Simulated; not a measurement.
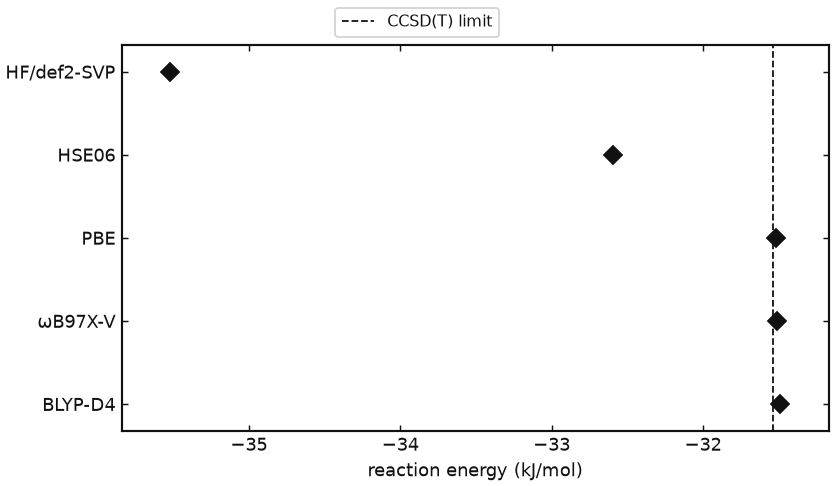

Electronic reaction energy of CH₇BSSi (C[SiH2]BS) + PH₃ (P) → BPH₄S (PBS) + CH₆Si (C[SiH3]) (SMILES in brackets) at several levels (functionals in def2-TZVPP unless a basis is named), isolated molecules at PBE0-D4 triple-zeta geometries, minima by their frequencies, no zero-point or thermal terms. The line is frozen-core CCSD(T) at the basis limit (MP2 extrapolated from triple and quadruple zeta, plus CCSD(T) less MP2 in a smaller set). No dispersion term is added to HSE06 and PBE. The distance of HF/def2-SVP to the limit includes basis error.

### Which level comes closest to the line (CCSD(T) limit), and which misses most?

Closest PBE (−31.5 kJ/mol), ωB97X-V (−31.5 kJ/mol) and BLYP-D4 (−31.5 kJ/mol), against −31.5 kJ/mol; farthest HF/def2-SVP (−35.5 kJ/mol).

### Give the values.

```
        level  kJ/mol  less CCSD(T) limit
  HF/def2-SVP   −35.5                −4.0
        HSE06   −32.6                −1.1
          PBE   −31.5                 0.0
      ωB97X-V   −31.5                 0.0
      BLYP-D4   −31.5                 0.0
CCSD(T) limit   −31.5                 0.0
```

Known limits of this run: one conformer of each flexible molecule.
